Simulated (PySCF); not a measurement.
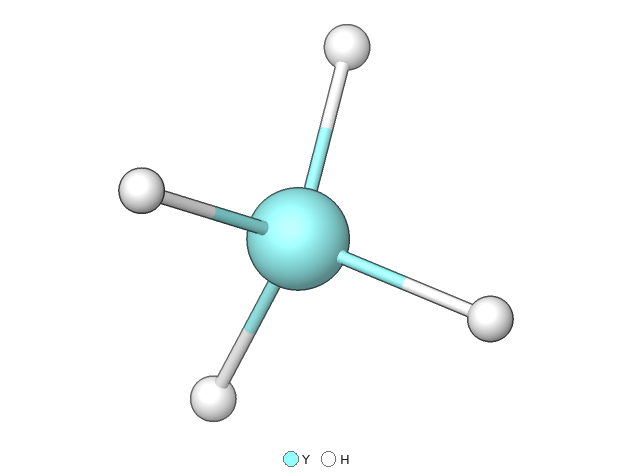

A molecule with one transition-metal atom. The species has charge −1 and is a spin singlet. Computed geometry: PBE0/def2-TZVPD with core potentials optimisation.

What is the coordination number of the metal, and which atoms bind to it?

Y binds 4 atoms: 4 H at 2.06 Å. The arrangement is tetrahedral.

Give the formal oxidation state and the d-electron count.

Y(III), d⁰, counting the ligands as closed-shell ions or neutral donors.

The search tried a few shapes and spins; others may lie lower.

Run time: the calculation behind this (5 atoms in its input) took 30 s of wall time on 2 threads (processor not recorded).
